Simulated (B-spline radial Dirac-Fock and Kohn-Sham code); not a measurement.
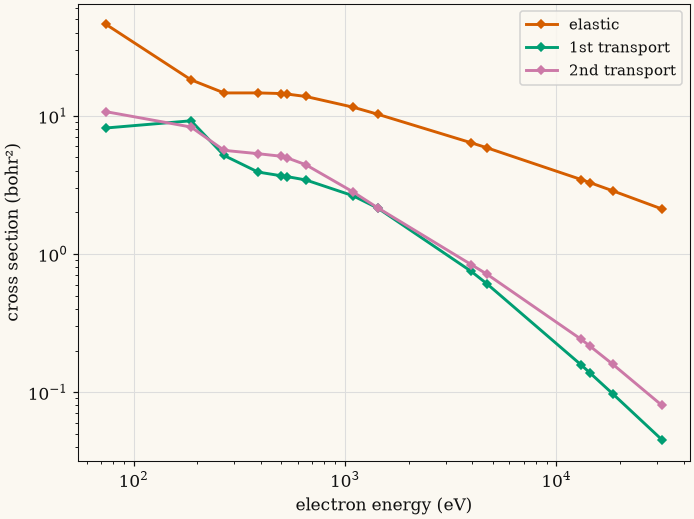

Figure. Integrated elastic and transport cross sections for electrons against energy. It refers to the dubnium atom. The calculation used Dirac partial waves in the static Dirac–Fock field with Furness–McCarthy exchange, no polarisation or absorption (a B-spline radial code).

Describe what the figure shows.

The elastic and first transport cross sections are 45.8 and 8.17 bohr² at 74.2 eV, 11.6 and 2.64 bohr² at 1.09 keV and 2.12 and 0.0452 bohr² at 31.6 keV. Their ratio goes from 5.6 through a lowest value of 2.0 at 187 eV and then grows to 47 as the scattering turns forward. The model is rough under about 200 eV.
